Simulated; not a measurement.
Single-point calculation of BH$_{2}$

The run: single-point calculation of BH$_{2}$, multiplicity 2. Method and program: PBE0/def2-TZVP, UKS, dispersion D4.

The geometry was optimised with PBE0/def2-SVP.

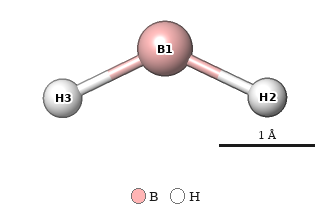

Fig. 1: The structure (ball-and-stick view, seen on its broad side; atoms are numbered from 1 in the order of the input).

Summary:

```tsv
quantity	value
outcome	converged
total energy	−25.894644 hartree
SCF energy	−25.894305 hartree
dispersion energy	−0.000339 hartree
basis functions	43
⟨S²⟩	0.752
SCF solution under orbital rotations	stable
hardware	1 thread of Arm Neoverse V2, 24 GiB of memory available, shared host
peak memory	0.084 GiB
```

Input:
```yaml
basis:
  gaussian: {orbitals: def2-TZVP}
crystal:
  periodic: [false, false, false]
  atoms:
    - {symbol: B, position_ang: [-0.393077, 1.127161, -1.005857]}
    - {symbol: H, position_ang: [-1.014904, 0.584356, -1.883379]}
    - {symbol: H, position_ang: [-0.116719, 2.293283, -0.882764]}
magnetization: {spin_polarized: true, initial_magnetization: 1}
hamiltonian: {xc: {name: PBE0}, dispersion: d4}
```

Launch command:
```bash
dft run in.yaml --threads 1 --pin off --max-ram 3480MiB --events-out events.jsonl --progress --plain --runs-dir runs
```

Output:
```
Functional definition: PBE0
  name "PBE0"
  parameter a = 0.25
  parameter kappa = 0.804
  parameter beta = 0.06672455060314922
  exchange = (1 - a)*pbe_x(kappa = kappa, mu = beta*pi^2/3) + a*exact_x
  correlation = pbe_c(beta = beta)
257 factors; their error is unknown
mean field evaluation 1: about -704.2276 eV, gradient 7.2e0 eV
mean field evaluation 2: about -704.5633 eV, gradient 2.9e0 eV
mean field evaluation 4: about -704.6237 eV, gradient 1.0e-1 eV
mean field evaluation 8: about -704.6199 eV, gradient 1.3e-2 eV
mean field evaluation 16: about -703.9714 eV, gradient 3.5e0 eV
mean field -704.61990673 eV, -25.8943039638 hartree, gradient 5.3e-5 eV, S^2 0.751898; 1 other end points of the search recorded, 0 dependent functions left out
reference -704.61993338 eV, -25.8943049431 hartree; 4, 3 occupied and 39, 40 virtual orbitals, 257 factors
Total energy: -704.62916276 eV, -25.8946441165 hartree
```

Timing: the run behind this (3 atoms in its input) took 0.48 s (wall time) on one thread of Arm Neoverse V2. The machine was shared with other jobs. The program was a development build.
